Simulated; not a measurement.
C8H20N4O2Ti (cis-Ti(OMe)2(fmdMe)2)

Input

```
crystal:
  periodic: [false, false, false]
  atoms:
    - {symbol: Ti, position_ang: [0.627774, 0.071836, 0.275838]}
    - {symbol: O, position_ang: [0.288557, -0.018356, 2.048165]}
    - {symbol: C, position_ang: [-0.673270, -0.365354, 2.988938]}
    - {symbol: H, position_ang: [-0.759165, 0.422784, 3.773038]}
    - {symbol: H, position_ang: [-0.407404, -1.318133, 3.505330]}
    - {symbol: H, position_ang: [-1.678075, -0.488873, 2.521135]}
    - {symbol: O, position_ang: [2.395369, 0.401322, 0.353516]}
    - {symbol: C, position_ang: [3.368677, 0.622439, 1.328114]}
    - {symbol: H, position_ang: [2.942004, 0.501493, 2.352452]}
    - {symbol: H, position_ang: [3.793045, 1.649762, 1.241832]}
    - {symbol: H, position_ang: [4.211800, -0.096789, 1.211730]}
    - {symbol: N, position_ang: [-1.623343, 0.419196, -0.063902]}
    - {symbol: C, position_ang: [-2.916427, -0.143826, -0.308484]}
    - {symbol: C, position_ang: [-1.310164, 1.647735, -0.404691]}
    - {symbol: N, position_ang: [-0.016330, 1.962036, -0.269453]}
    - {symbol: C, position_ang: [0.532298, 3.249016, -0.589510]}
    - {symbol: H, position_ang: [-2.867785, -0.957484, -1.071146]}
    - {symbol: H, position_ang: [-3.652082, 0.610709, -0.678236]}
    - {symbol: H, position_ang: [-3.343464, -0.606937, 0.609816]}
    - {symbol: H, position_ang: [-2.054268, 2.384578, -0.808629]}
    - {symbol: H, position_ang: [0.955301, 3.755410, 0.307928]}
    - {symbol: H, position_ang: [-0.237063, 3.928315, -1.024765]}
    - {symbol: H, position_ang: [1.360550, 3.161194, -1.326933]}
    - {symbol: N, position_ang: [0.334311, -1.990978, -0.081708]}
    - {symbol: C, position_ang: [0.004711, -3.215226, 0.588497]}
    - {symbol: C, position_ang: [0.179398, -1.798735, -1.388674]}
    - {symbol: N, position_ang: [0.445542, -0.568264, -1.787618]}
    - {symbol: C, position_ang: [0.191452, -0.088842, -3.111494]}
    - {symbol: H, position_ang: [0.860521, -3.595460, 1.188993]}
    - {symbol: H, position_ang: [-0.284399, -4.016213, -0.130908]}
    - {symbol: H, position_ang: [-0.846157, -3.081872, 1.294692]}
    - {symbol: H, position_ang: [-0.171328, -2.607709, -2.081381]}
    - {symbol: H, position_ang: [-0.626499, 0.669771, -3.114765]}
    - {symbol: H, position_ang: [-0.111484, -0.907916, -3.805179]}
    - {symbol: H, position_ang: [1.087385, 0.409374, -3.542498]}
basis:
  gaussian: {orbitals: def2-TZVP, fitting: {mean_field: def2-universal-jkfit}, initial_orbitals: start.molden}
hamiltonian: {xc: pbe0, dispersion: d4}
scf: {omitted_lower_state_checks: [starts]}
output: {orbitals: {seedname: orbitals}}
```

Run with:

```sh
dft run in.yaml --threads 2 --pin off --events-out ev --progress --plain --max-ram 31744MiB --backend cuda --devices 0, --max-vram 18GiB
```

Geometry: PBE-D4/def2-SVP.

Theory: RKS PBE0-D4/def2-TZVP.

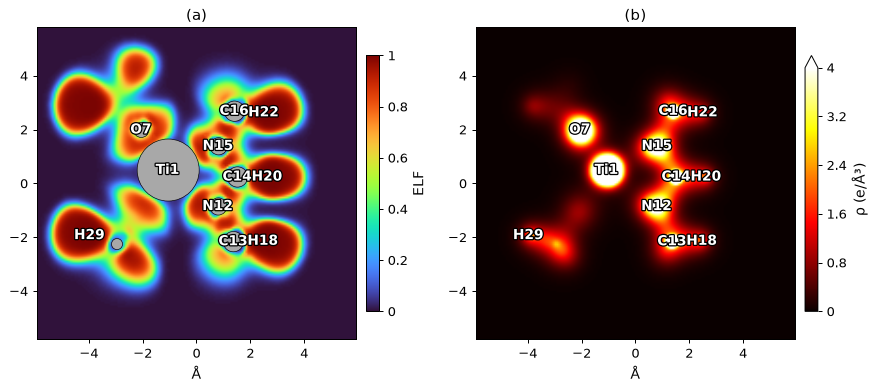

Figure 1. (a) ELF; (b) electron density on the plane of atoms C14, Ti1 and N15. Grey discs cover the atomic cores in the ELF map.

What do the fields say about this system?

- The section cuts through Ti, O, N, C and H sites.
- C–N (1.31 Å): ρ at the midpoint is about 2.6 e/Å³; the ELF peaks at about 0.90 between the atoms, as expected for a covalent bond.
- Ti–O (1.80 Å): the density is about 1 e/Å³ at the midpoint; the ELF peaks at about 0.85 in the valence shell of O, 0.5 Å from its nucleus, and drops to about 0.20 between the two atoms.
- Ti–N (2.07 Å): ρ is about 0.61 e/Å³ halfway; the ELF peaks at about 0.90 in the valence shell of N, 0.6 Å from its nucleus, and is about 0.30 at the midpoint.
- C–H (1.12 Å): ρ at the midpoint is about 1.9 e/Å³; the ELF climbs to about 1 towards the hydrogen, as it does in any bond to H (a covalent bond by its length).
- C–N (1.43 Å): ρ is about 2 e/Å³ halfway; the ELF peaks at about 0.90 between the atoms: localised, covalent bonding.

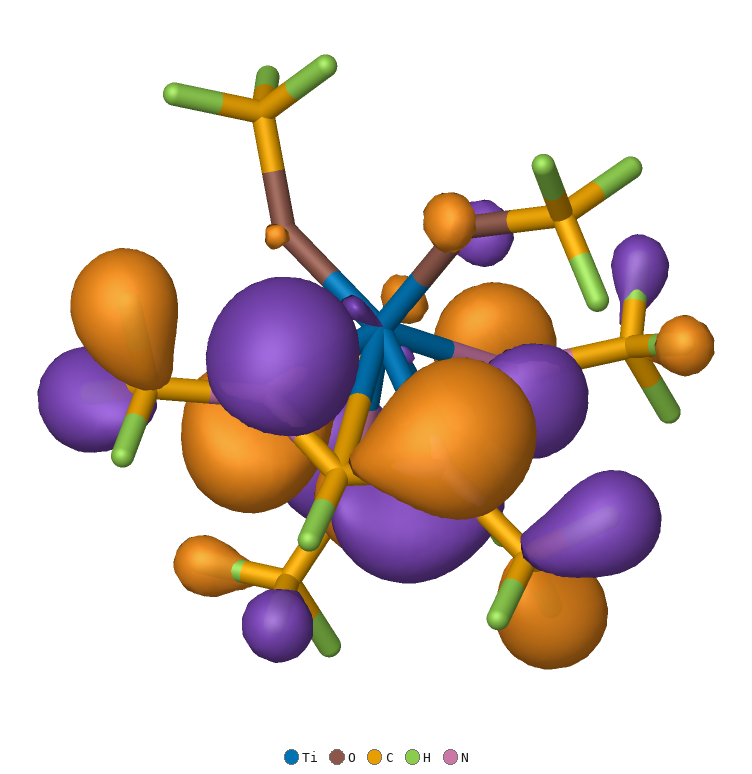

Figure 2. One frontier orbital at ±0.08 Å⁻³ᐟ² (orange and purple are the two phases), seen at a tilt.

Which orbital is it: HOMO or LUMO?

The HOMO, at −5.70 eV. It lies mainly on N15 (about 25 %), N12 (about 25 %), N27 (about 10 %) and N24 (about 5 %).

Cost: the PBE0-D4/def2-TZVP single point behind this (35 atoms in its input) took 4 s (wall time) on one NVIDIA H100 GPU, with 2 threads of AMD EPYC 7R13. The host and GPU were shared with other jobs. The program was a development build.
